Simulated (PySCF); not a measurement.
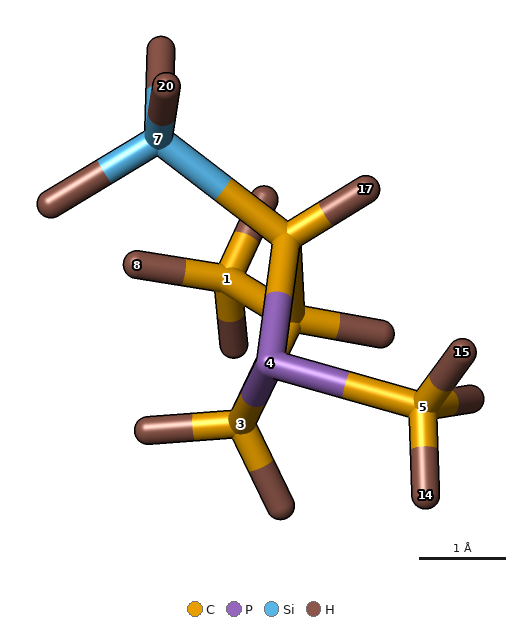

Fig. 1: The structure (stick view, seen at a tilt; atoms are numbered from 1 in the order of the input). Bond lengths as drawn: C–C 1.52 to 1.54 Å, C–H 1.09 to 1.10 Å, C–P 1.86 to 1.88 Å, C–Si 1.90 Å and H–Si 1.46 to 1.47 Å.

C5H13PSi: spin–spin coupling calculation

System: C5H13PSi, SMILES C[C@@H]1CP(C)[C@@H]1[SiH3].
Method: PBE/SBKJC-VDZ indirect spin-spin coupling, non-relativistic, gas phase (PySCF 2.14.0).

Some settings of this run were made unusual or wrong on purpose. The geometry comes from this level: GFN2-xTB. Figures and captions count atoms from 1; the log counts them from 0 in places.

## Output
```
final grid: 149728 points
cycle   1  E = -46.1179646815  dE = -3.067e+00  |g| = 6.395e-01  |ddm| = 5.528e+00
cycle   2  E = -46.2588523801  dE = -1.409e-01  |g| = 1.827e-01  |ddm| = 1.021e+00
cycle   3  E = -46.2731479438  dE = -1.430e-02  |g| = 9.284e-02  |ddm| = 5.485e-01
cycle   4  E = -46.2775555615  dE = -4.408e-03  |g| = 5.723e-02  |ddm| = 4.025e-01
cycle   5  E = -46.2793139187  dE = -1.758e-03  |g| = 3.637e-02  |ddm| = 2.529e-01
cycle   6  E = -46.2800464449  dE = -7.325e-04  |g| = 2.366e-02  |ddm| = 1.622e-01
cycle   7  E = -46.2803573865  dE = -3.109e-04  |g| = 1.612e-02  |ddm| = 1.088e-01
cycle   8  E = -46.2805013037  dE = -1.439e-04  |g| = 1.132e-02  |ddm| = 7.189e-02
cycle   9  E = -46.2805718886  dE = -7.058e-05  |g| = 8.067e-03  |ddm| = 4.910e-02
cycle  10  E = -46.2806075467  dE = -3.566e-05  |g| = 5.769e-03  |ddm| = 3.432e-02
cycle  11  E = -46.2806259228  dE = -1.838e-05  |g| = 4.185e-03  |ddm| = 2.414e-02
cycle  12  E = -46.2806354550  dE = -9.532e-06  |g| = 3.182e-03  |ddm| = 1.765e-02
cycle  13  E = -46.2806408379  dE = -5.383e-06  |g| = 2.374e-03  |ddm| = 1.264e-02
cycle  14  E = -46.2806438938  dE = -3.056e-06  |g| = 1.737e-03  |ddm| = 9.176e-03
cycle  15  E = -46.2806455654  dE = -1.672e-06  |g| = 1.316e-03  |ddm| = 6.831e-03
cycle  16  E = -46.2806465262  dE = -9.608e-07  |g| = 9.982e-04  |ddm| = 5.107e-03
cycle  17  E = -46.2806470789  dE = -5.527e-07  |g| = 7.629e-04  |ddm| = 3.835e-03
cycle  18  E = -46.2806474032  dE = -3.243e-07  |g| = 5.842e-04  |ddm| = 2.879e-03
cycle  19  E = -46.2806475946  dE = -1.914e-07  |g| = 4.478e-04  |ddm| = 2.176e-03
cycle  20  E = -46.2806477080  dE = -1.134e-07  |g| = 3.439e-04  |ddm| = 1.656e-03
cycle  21  E = -46.2806477754  dE = -6.745e-08  |g| = 2.656e-04  |ddm| = 1.263e-03
cycle  22  E = -46.2806478157  dE = -4.024e-08  |g| = 2.065e-04  |ddm| = 9.720e-04
cycle  23  E = -46.2806478401  dE = -2.439e-08  |g| = 1.602e-04  |ddm| = 7.422e-04
cycle  24  E = -46.2806478549  dE = -1.484e-08  |g| = 1.233e-04  |ddm| = 5.704e-04
cycle  25  E = -46.2806478638  dE = -8.917e-09  |g| = 9.610e-05  |ddm| = 4.415e-04
cycle  26  E = -46.2806478692  dE = -5.420e-09  |g| = 7.502e-05  |ddm| = 3.421e-04
cycle  27  E = -46.2806478725  dE = -3.308e-09  |g| = 5.880e-05  |ddm| = 2.651e-04
cycle  28  E = -46.2806478746  dE = -2.035e-09  |g| = 4.590e-05  |ddm| = 2.059e-04
cycle  29  E = -46.2806478758  dE = -1.247e-09  |g| = 3.584e-05  |ddm| = 1.601e-04
cycle  30  E = -46.2806478766  dE = -7.686e-10  |g| = 2.805e-05  |ddm| = 1.246e-04
level shift removed, Fock matrix diagonalised once more
converged SCF energy = -46.2806478766

Indirect spin-spin couplings (Hz)
  i      j    bonds     total        FC       PSO       DSO        SD
  0 C    1 C    1     -0.273     0.000    -0.459     0.185         -
  0 C    2 C    2     -0.107     0.000    -0.121     0.014         -
  0 C    3 P    3     -0.064     0.000    -0.018    -0.047     0.001
  0 C    5 C    2     -0.079     0.000    -0.093     0.014         -
  0 C    6 Si   3     -0.007    -0.000     0.001    -0.013     0.005
  0 C    7 H    1      1.271     0.001     0.598     0.672         -
  0 C    8 H    1      1.281    -0.004     0.644     0.641         -
  0 C    9 H    1      1.310    -0.002     0.675     0.637         -
  0 C   10 H    2     -0.062     0.001    -0.042    -0.020         -
  0 C   11 H    3      0.060    -0.001    -0.019     0.080         -
  0 C   12 H    3     -0.064     0.000     0.056    -0.121         -
  0 C   16 H    3     -0.067    -0.000     0.058    -0.124         -
  1 C    2 C    1      0.546     0.000     0.359     0.187         -
  1 C    3 P    2     -0.196     0.000    -0.190     0.059    -0.064
  1 C    4 C    3     -0.009    -0.000    -0.026     0.017         -
  1 C    5 C    1      0.592     0.000     0.401     0.191         -
  1 C    6 Si   2     -0.010    -0.000    -0.000    -0.013     0.003
  1 C    7 H    2      0.037     0.001     0.026     0.010         -
  1 C    8 H    2      0.032     0.001     0.032    -0.002         -
  1 C    9 H    2      0.028     0.002     0.032    -0.006         -
  1 C   10 H    1      1.179     0.006     0.285     0.889         -
  1 C   11 H    2      0.181     0.001     0.179     0.001         -
  1 C   12 H    2      0.126     0.001     0.162    -0.037         -
  1 C   16 H    2      0.147     0.001     0.141     0.004         -
  1 C   17 H    3      0.027    -0.000    -0.008     0.034         -
  1 C   18 H    3      0.038    -0.000     0.020     0.018         -
  1 C   19 H    3     -0.039    -0.000     0.039    -0.077         -
  2 C    3 P    1      0.919     0.000     0.322     0.188     0.409
  2 C    4 C    2      0.030     0.000     0.002     0.028         -
  2 C    5 C    2     -0.041    -0.000    -0.080     0.039         -
  2 C    6 Si   3      0.001    -0.000    -0.007     0.003     0.005
  2 C    7 H    3      0.038    -0.000     0.009     0.029         -
  2 C    8 H    3     -0.133    -0.001     0.104    -0.236         -
  2 C    9 H    3      0.017    -0.000     0.014     0.004         -
  2 C   10 H    2      0.094     0.002     0.107    -0.015         -
  2 C   11 H    1      1.091     0.007     0.370     0.715         -
  2 C   12 H    1      1.082     0.003     0.372     0.706         -
  2 C   13 H    3      0.029    -0.000     0.023     0.006         -
  2 C   14 H    3     -0.087    -0.000     0.072    -0.159         -
  2 C   15 H    3      0.076    -0.000    -0.030     0.106         -
  2 C   16 H    3     -0.181     0.000     0.028    -0.209         -
  3 P    4 C    1      0.365     0.000    -0.118     0.165     0.317
  3 P    5 C    1      0.945     0.000     0.339     0.189     0.417
  3 P    6 Si   2     -0.008    -0.000     0.012    -0.021     0.001
  3 P    8 H    4     -0.155    -0.000     0.120    -0.272    -0.003
  3 P    9 H    4     -0.155    -0.000     0.118    -0.271    -0.002
  3 P   10 H    3     -0.265    -0.000    -0.106    -0.122    -0.037
  3 P   11 H    2      0.052    -0.000     0.025    -0.028     0.055
  3 P   12 H    2      0.044    -0.000     0.064    -0.102     0.083
  3 P   13 H    2     -0.050    -0.000    -0.049    -0.058     0.058
  3 P   14 H    2     -0.057    -0.001    -0.059    -0.054     0.058
  3 P   15 H    2     -0.188    -0.000    -0.141    -0.081     0.034
  3 P   16 H    2      0.092    -0.000     0.055    -0.054     0.091
  3 P   17 H    3      0.038     0.000    -0.059     0.101    -0.003
  3 P   18 H    3     -0.071     0.000     0.049    -0.124     0.005
  3 P   19 H    3      0.031     0.000    -0.040     0.074    -0.003
  4 C    5 C    2      0.030     0.000     0.002     0.028         -
  4 C    6 Si   3     -0.000     0.000    -0.012     0.013    -0.001
  4 C   11 H    3     -0.064    -0.001     0.101    -0.164         -
  4 C   12 H    3      0.084    -0.000     0.009     0.075         -
  4 C   13 H    1      1.174    -0.001     0.660     0.516         -
  4 C   14 H    1      1.181    -0.001     0.667     0.515         -
  4 C   15 H    1      1.179    -0.001     0.611     0.569         -
  4 C   16 H    3      0.123    -0.000     0.020     0.102         -
  5 C    6 Si   1     -0.112    -0.000     0.031    -0.082    -0.061
  5 C    7 H    3      0.057    -0.000     0.036     0.022         -
  5 C    8 H    3      0.033    -0.000     0.018     0.015         -
  5 C    9 H    3     -0.118    -0.000     0.111    -0.229         -
  5 C   10 H    2      0.109     0.002     0.113    -0.005         -
  5 C   11 H    3     -0.031    -0.000     0.046    -0.076         -
  5 C   12 H    3     -0.183     0.000     0.040    -0.223         -
  5 C   13 H    3     -0.106     0.000     0.051    -0.156         -
  5 C   14 H    3      0.009    -0.000     0.000     0.009         -
  5 C   15 H    3      0.052    -0.000    -0.052     0.104         -
  5 C   16 H    1      1.095     0.007     0.348     0.740         -
  5 C   17 H    2      0.119    -0.002     0.034     0.087         -
  5 C   18 H    2      0.092    -0.001    -0.000     0.094         -
  5 C   19 H    2      0.050    -0.001    -0.046     0.097         -
  6 Si  10 H    3      0.063     0.000    -0.076     0.142    -0.003
  6 Si  16 H    2      0.004     0.000     0.002     0.031    -0.028
  6 Si  17 H    1     -0.144    -0.000     0.143    -0.234    -0.053
  6 Si  18 H    1     -0.136    -0.000     0.137    -0.223    -0.049
  6 Si  19 H    1     -0.131    -0.000     0.132    -0.212    -0.050
  7 H    8 H    2    -10.454    -9.640     0.646    -1.460         -
  7 H    9 H    2    -10.890   -10.059     0.649    -1.480         -
  7 H   10 H    3      7.626     8.479     0.678    -1.531         -
  7 H   11 H    4      0.216    -0.204    -0.621     1.041         -
  7 H   12 H    4     -0.597    -0.151     0.303    -0.748         -
  7 H   13 H    6     -0.244     0.033     0.289    -0.566         -
  7 H   14 H    6     -0.233     0.050     0.300    -0.583         -
  7 H   15 H    6     -0.153     0.073     0.306    -0.533         -
  7 H   16 H    4     -0.620    -0.169     0.365    -0.816         -
  7 H   17 H    5      0.657     0.114    -0.542     1.085         -
  7 H   18 H    5      0.471     0.221    -0.341     0.592         -
  8 H    9 H    2    -11.320   -10.483     0.737    -1.575         -
  8 H   10 H    3      2.219     2.453     0.004    -0.238         -
  8 H   11 H    4     -0.559    -0.040     0.400    -0.919         -
  8 H   12 H    4     -0.788    -0.272     0.460    -0.976         -
  8 H   13 H    6     -0.265     0.028     0.295    -0.589         -
  8 H   16 H    4     -0.257    -0.149    -0.080    -0.028         -
  8 H   17 H    5     -0.168     0.028     0.078    -0.274         -
  8 H   18 H    5      0.504     0.219    -0.361     0.646         -
  8 H   19 H    5     -0.197    -0.032     0.105    -0.270         -
  9 H   10 H    3      2.332     2.541    -0.025    -0.183         -
  9 H   11 H    4     -0.291    -0.188    -0.125     0.022         -
  9 H   12 H    4     -0.245    -0.155    -0.104     0.014         -
  9 H   14 H    6     -0.266     0.027     0.291    -0.584         -
  9 H   16 H    4     -0.733    -0.243     0.449    -0.939         -
  9 H   17 H    5     -0.274    -0.008     0.203    -0.470         -
  9 H   19 H    5     -0.264     0.047     0.288    -0.599         -
 10 H   11 H    3      5.968     6.748     0.651    -1.431         -
 10 H   12 H    3      5.661     5.758    -0.196     0.100         -
 10 H   13 H    5     -0.191     0.060     0.050    -0.301         -
 10 H   14 H    5     -0.154     0.094     0.044    -0.291         -
 10 H   15 H    5      0.972    -0.005    -0.965     1.942         -
 10 H   16 H    3      6.571     6.571    -0.281     0.280         -
 10 H   17 H    4     -0.474    -0.091     0.376    -0.759         -
 10 H   18 H    4     -0.555    -0.314     0.232    -0.474         -
 10 H   19 H    4     -0.402    -0.126     0.318    -0.594         -
 11 H   12 H    2    -10.737   -10.057     0.682    -1.362         -
 11 H   13 H    4     -0.603    -0.266     0.260    -0.597         -
 11 H   14 H    4      0.316     0.778     0.430    -0.893         -
 11 H   15 H    4     -0.842    -0.402     0.365    -0.804         -
 11 H   16 H    4     -1.491    -0.827     0.525    -1.189         -
 11 H   17 H    5      0.565     0.202    -0.449     0.812         -
 12 H   14 H    4     -0.750    -0.283     0.301    -0.769         -
 12 H   16 H    4      1.417     1.975     0.420    -0.978         -
 12 H   17 H    5     -0.369    -0.077     0.261    -0.554         -
 12 H   18 H    5     -0.453    -0.143     0.326    -0.636         -
 12 H   19 H    5     -0.397    -0.097     0.304    -0.603         -
 13 H   14 H    2    -11.937   -10.979     0.789    -1.748         -
 13 H   15 H    2    -10.470    -9.499     0.675    -1.646         -
 13 H   16 H    4     -0.698    -0.260     0.293    -0.731         -
 13 H   17 H    5     -0.276    -0.080     0.200    -0.396         -
 13 H   18 H    5      0.212     0.443     0.246    -0.477         -
 13 H   19 H    5     -0.237    -0.041     0.193    -0.389         -
 14 H   15 H    2    -10.416    -9.431     0.660    -1.644         -
 14 H   17 H    5     -0.182    -0.005     0.169    -0.346         -
 14 H   18 H    5     -0.217    -0.077     0.139    -0.278         -
 15 H   18 H    5     -0.250    -0.127     0.179    -0.302         -
 15 H   19 H    5     -0.166    -0.004     0.174    -0.337         -
 16 H   17 H    3      7.298     7.719     0.286    -0.706         -
 16 H   18 H    3      0.986     1.056    -0.014    -0.056         -
 16 H   19 H    3      1.318     1.353    -0.048     0.014         -
 17 H   18 H    2     -0.093     0.086     0.001    -0.181         -
 17 H   19 H    2     -2.250    -2.058     0.014    -0.206         -
 18 H   19 H    2     -0.666    -0.459     0.041    -0.249         -
```

This output came from the following input.

## The input
```
{"job": {"kind": "j", "xc": "PBE", "basis": "SBKJC-VDZ", "scf": {"level_shift": 0.9, "max_cycle": 82}}, "charge": 0, "multiplicity": 1}
C     -2.039798    -0.393392    -0.726296
C     -0.550066    -0.581343    -0.497274
C     -0.160976    -1.071987     0.903975
P      1.352983     0.030719     0.955162
C      2.542221    -1.056788     0.030467
C      0.330229     0.684203    -0.486047
Si    -0.482039     2.327531     0.018826
H     -2.464799     0.269550     0.023834
H     -2.223729     0.033946    -1.709798
H     -2.551052    -1.353172    -0.666709
H     -0.179713    -1.281369    -1.253848
H     -0.879774    -0.750629     1.659198
H      0.014432    -2.141859     1.014325
H      2.964619    -1.779589     0.727653
H      3.351519    -0.434377    -0.349292
H      2.069589    -1.582538    -0.796149
H      0.909970     0.826824    -1.401397
H     -1.166024     2.195302     1.306948
H     -1.434993     2.755627    -1.009097
H      0.592251     3.314020     0.143999
```

The first line tells a small driver script what to run in PySCF; the rest is the geometry in Å.

Command:
```bash
OMP_NUM_THREADS=1 python <driver script> task.json out
```

## Outcome

```tsv
quantity	value
outcome	converged
total energy	−46.280648 hartree
HOMO	−5.03 eV
LUMO	0.07 eV
dipole moment	2.30 D
hardware	1 CPU thread, shared host
wall time	96 s
peak memory	0.49 GiB
```

Some settings of this run were drawn to be unusual or wrong. It converged; results that depend on the unusual settings are not reference values.

Hardware: one thread of Intel Xeon at 2.5 GHz. The machine was shared with other jobs.
